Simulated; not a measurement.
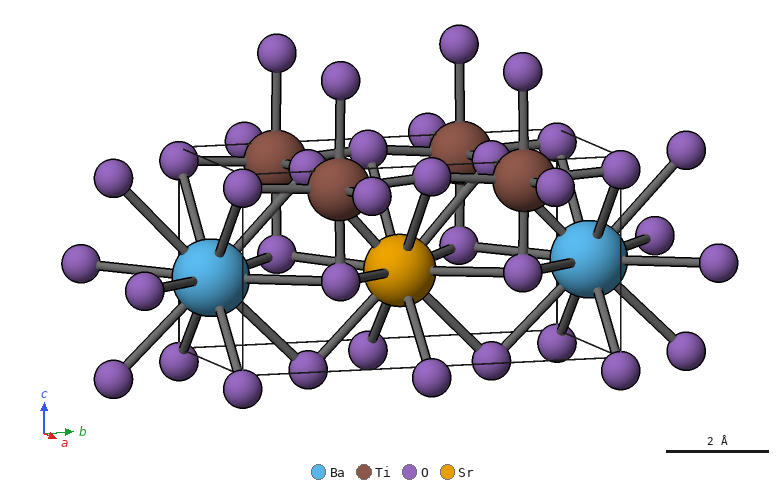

A ball-and-stick rendering, viewed slightly off an axis. The conventional unit cell is outlined; an atom on or near a face, edge or corner is repeated at each equivalent position. Some neighbours outside the box are added.

BaSrTi$_{2}$O$_{6}$, space group Pmm2 (No. 25), a = 3.94 Å, b = 7.88 Å, c = 4.01 Å, α = 90.00°, β = 90.00°, γ = 90.00°.

Calculation details: unnamed code, difference of finished runs, DFT, HSE06, plane waves, PAW; plane-wave cutoff 420 eV.

Question: Is the electronic structure metallic or gapped?

Answer: An insulator at this level, with a gap of 3.34 eV.

The structure comes from a structure type filled with these elements by a generator (whether the compound takes this form wasn't checked). Earlier steps of the study may have refined or changed the cell and positions. It was run through an electronic-structure code as a DFT input.
